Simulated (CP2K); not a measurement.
# CdBrCl (SMILES [Cl][Cd][Br]): GFN2-xTB

Aim: the energy change on altering one bond length of CdBrCl at GFN2-xTB, from 2 runs. 

The calculation is run with CP2K 2026.2.

4 further runs of the same task are left out: 1 that didn't finish, 3 set aside as unsound or not needed.

### Step 1. The system as given

CdBrCl has 3 atoms, charge 0, and is taken as a singlet. SMILES: `[Cl][Cd][Br]`. The coordinates come from a PBE0-D4/def2-TZVP relaxation.

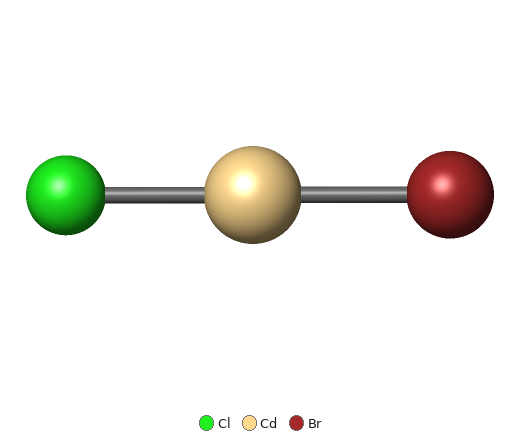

The structure, seen from a chosen angle (chlorine green, cadmium orange, bromine red).

### Step 2. Energy and forces at GFN2-xTB

The input, mol.inp:

```
&GLOBAL
   PROJECT_NAME mol
   RUN_TYPE ENERGY_FORCE
   PRINT_LEVEL MEDIUM
&END GLOBAL

&FORCE_EVAL
   METHOD QUICKSTEP
   &DFT
      CHARGE 0
      MULTIPLICITY 1
      &QS
         METHOD XTB
         EPS_DEFAULT 1.0E-10
         &XTB
            GFN_TYPE TBLITE
            &TBLITE
               METHOD GFN2
            &END TBLITE
            CHECK_ATOMIC_CHARGES F
         &END XTB
      &END QS
      &POISSON
         PERIODIC NONE
         POISSON_SOLVER ANALYTIC
      &END POISSON
      &SCF
         SCF_GUESS ATOMIC
         EPS_SCF 1.0E-07
         MAX_SCF 150
         ADDED_MOS 8
         &DIAGONALIZATION
            ALGORITHM STANDARD
         &END DIAGONALIZATION
         &MIXING
            METHOD DIRECT_P_MIXING
            ALPHA 0.4
         &END MIXING
         &SMEAR ON
            METHOD FERMI_DIRAC
            ELECTRONIC_TEMPERATURE [K] 300
         &END SMEAR
      &END SCF
      &PRINT
         &MOMENTS
            PERIODIC F
            REFERENCE COM
            MAX_MOMENT 1
         &END MOMENTS
         &MO ON
            ENERGIES T
            OCCUPATION_NUMBERS T
            NDIGITS 6
            &EACH
               QS_SCF 0
            &END EACH
            ADD_LAST NUMERIC
         &END MO
         &HIRSHFELD OFF
         &END HIRSHFELD
      &END PRINT
   &END DFT
   &SUBSYS
      &CELL
         ABC [angstrom] 13 16.5 13
         PERIODIC NONE
      &END CELL
      &COORD
         Cl     6.985950    10.476000     7.000600
         Cd     6.512950     8.310600     6.513500
         Br     6.014050     6.024000     5.999400
      &END COORD
   &END SUBSYS
   &PRINT
      &FORCES ON
      &END FORCES
   &END PRINT
&END FORCE_EVAL
```

Started as:

```
$ OMP_NUM_THREADS=1 cp2k.psmp mol.inp > mol.out
```

What it wrote:

```text
CP2K| version string:                                       CP2K version 2026.2
[...]
 GLOBAL| Method name                                                        CP2K
[...]
 GLOBAL| Run type                                                   ENERGY_FORCE
[...]
                             - Atoms:                                          3
[...]
                             - Spherical basis functions:                     22
[...]
 Number of electrons:                                                         16
[...]
  *** SCF run converged in    22 steps ***
[...]
  Fermi energy:                                                -0.30165882629199
[...]
 TB_DIPOLE| Moment [Debye]         -0.22403615      -1.02373243      -0.23047667
 TB_DIPOLE| Derivative [a.u.]       0.00000000       0.00000000       0.00000000
[...]
 ENERGY| Total FORCE_EVAL ( QS ) energy [hartree]             -9.295287644011921
 FORCES| Atomic forces [hartree/bohr]
 FORCES|   Atom     x               y               z               |f|
 FORCES|      1  6.69901743E-04  3.06147444E-03  6.89204836E-04   3.20879999E-03
 FORCES|      2  1.04994993E-03  4.82615968E-03  1.08367750E-03   5.05653726E-03
 FORCES|      3 -1.71985167E-03 -7.88763412E-03 -1.77288233E-03   8.26533565E-03
 FORCES| Sum     1.30104261E-18  5.20417043E-18  1.95156391E-18
 FORCES| Total atomic force                                       5.70830127E-18
[...]
```

Run time: 0.42 s. Hardware: 1 thread of Arm Neoverse N1, shared host; peak memory 0.14 GiB.

### Step 3. The distorted shape at the same level

The input, molecule.inp:

```
&GLOBAL
    PROJECT_NAME molecule
    RUN_TYPE ENERGY_FORCE
    PRINT_LEVEL MEDIUM
&END GLOBAL
&FORCE_EVAL
    METHOD QUICKSTEP
    &DFT
        &QS
            METHOD XTB
            EPS_DEFAULT 1.0E-10
            &XTB
                GFN_TYPE TBLITE
                &TBLITE
                    METHOD GFN2
                &END TBLITE
                CHECK_ATOMIC_CHARGES F
            &END XTB
        &END QS
        # isolated system
        &POISSON
            PERIODIC NONE
            POISSON_SOLVER ANALYTIC
        &END POISSON
        # SCF settings
        &SCF
            SCF_GUESS ATOMIC
            EPS_SCF 1.0E-07
            MAX_SCF 150
            ADDED_MOS 8
            &DIAGONALIZATION
                ALGORITHM STANDARD
            &END DIAGONALIZATION
            &MIXING
                METHOD DIRECT_P_MIXING
                ALPHA 0.4
            &END MIXING
            &SMEAR ON
                METHOD FERMI_DIRAC
                ELECTRONIC_TEMPERATURE [K] 300
            &END SMEAR
        &END SCF
        # extra output
        &PRINT
            &MOMENTS
                PERIODIC F
                REFERENCE COM
                MAX_MOMENT 1
            &END MOMENTS
            &MO ON
                ENERGIES T
                OCCUPATION_NUMBERS T
                NDIGITS 6
                &EACH
                    QS_SCF 0
                &END EACH
                ADD_LAST NUMERIC
            &END MO
            &HIRSHFELD OFF
            &END HIRSHFELD
        &END PRINT
    &END DFT
    # structure
    &SUBSYS
        # vacuum box
        &CELL
            ABC 12.9 16.2 12.9
            PERIODIC NONE
        &END CELL
        &COORD
            Cl     6.911008    10.211682     6.924898
            Cd     6.438008     8.046282     6.437798
            Br     5.988992     5.988318     5.975102
        &END COORD
    &END SUBSYS
    &PRINT
        &FORCES ON
        &END FORCES
    &END PRINT
&END FORCE_EVAL
```

Started as:

```
$ OMP_NUM_THREADS=1 cp2k.psmp -i molecule.inp > molecule.out 2>&1
```

What it wrote:

```text
CP2K| version string:                                       CP2K version 2026.2
[...]
 GLOBAL| Method name                                                        CP2K
[...]
 GLOBAL| Run type                                                   ENERGY_FORCE
[...]
                             - Atoms:                                          3
[...]
                             - Spherical basis functions:                     22
[...]
 Number of electrons:                                                         16
[...]
  *** SCF run converged in    20 steps ***
[...]
  Fermi energy:                                                -0.25842987316580
[...]
 TB_DIPOLE| Moment [Debye]         -0.48516818      -2.21992181      -0.49948309
 TB_DIPOLE| Derivative [a.u.]       0.00000000       0.00000000       0.00000000
[...]
 ENERGY| Total FORCE_EVAL ( QS ) energy [hartree]             -9.276673613139083
 FORCES| Atomic forces [hartree/bohr]
 FORCES|   Atom     x               y               z               |f|
 FORCES|      1  6.73413776E-04  3.07644113E-03  6.92682258E-04   3.22455963E-03
 FORCES|      2  1.85009780E-02  8.48118782E-02  1.90667373E-02   8.88756510E-02
 FORCES|      3 -1.91743918E-02 -8.78883193E-02 -1.97594195E-02   9.21002097E-02
 FORCES| Sum    -3.46944695E-18  0.00000000E+00  0.00000000E+00
 FORCES| Total atomic force                                       3.46944695E-18
[...]
```

It took 0.42 s on 1 thread of Arm Neoverse N1, shared host; peak memory 0.14 GiB.

### Step 4. Summary of results

At GFN2-xTB:

```
                                                           quantity        value
                                          first shape: total energy  -9.29529 Eh
             first shape: dipole moment (from atomic charges alone)       1.07 D
                                           first shape: HOMO energy    -11.83 eV
                                           first shape: LUMO energy     -7.31 eV
                                         first shape: HOMO–LUMO gap      4.52 eV
                              first shape: largest force on an atom   0.425 eV/Å
                                      distorted shape: total energy  -9.27667 Eh
         distorted shape: dipole moment (from atomic charges alone)       2.33 D
                                       distorted shape: HOMO energy    -11.70 eV
                                       distorted shape: LUMO energy     -6.14 eV
                                     distorted shape: HOMO–LUMO gap      5.56 eV
                          distorted shape: largest force on an atom   4.736 eV/Å
energy change with the Cd2–Br3 bond shortened from 2.396 to 2.157 Å     0.507 eV
```

With the Cd2–Br3 bond shortened from 2.396 to 2.157 Å the energy rises by 0.51 eV (48.9 kJ/mol). The first shape isn't relaxed at this level, so the change isn't measured from a minimum. The largest force (first shape) is 0.43 eV/Å: the shape isn't a stationary point for this species at this level. The dipole (first shape) comes from point charges on the atoms alone, without atomic dipoles, so it is partial. The dipole (distorted shape) comes from point charges on the atoms alone, without atomic dipoles, so it is partial.
